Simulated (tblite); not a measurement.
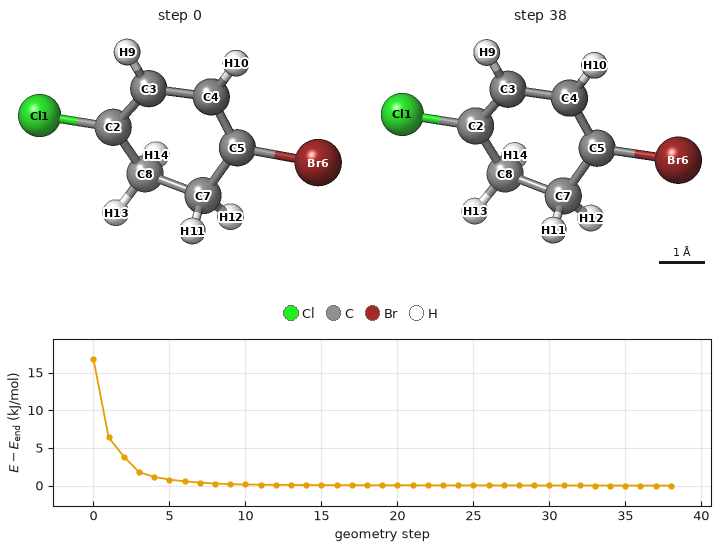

First and last geometry of a relaxation of C6H6BrCl (charge +1, multiplicity 2), with the history of the run. Style: ball-and-stick. Shown at a tilt.

The calculation used GFN2-xTB geometry optimisation, gas phase (tblite). 

> Read the history and describe the run.

It converged. Over 38 geometry steps the energy falls by 16.8 kJ/mol. The largest move after the best rigid fit is that of Cl1, 0.067 Å. By element the largest moves are Cl 0.067 Å, H 0.066 Å, C 0.062 Å, Br 0.054 Å. Near-neighbour distances that change, for instance: C2–C3 1.449 → 1.379 Å, C5–C7 1.509 → 1.484 Å, C3–C4 1.428 → 1.406 Å, C4–C5 1.355 → 1.375 Å. Among the angles between lasting bonds that change: C3–C2–C8 117.4° → 120.8°, Br6–C5–C7 115.8° → 118.2°, C8–C7–H12 108.1° → 110.3°.

Cost: the GFN2-xTB geometry optimisation behind this (14 atoms in its input) needed 0.24 s on one thread of Arm Neoverse V2, with a peak memory of 0.18 GiB. The host was shared with other jobs.
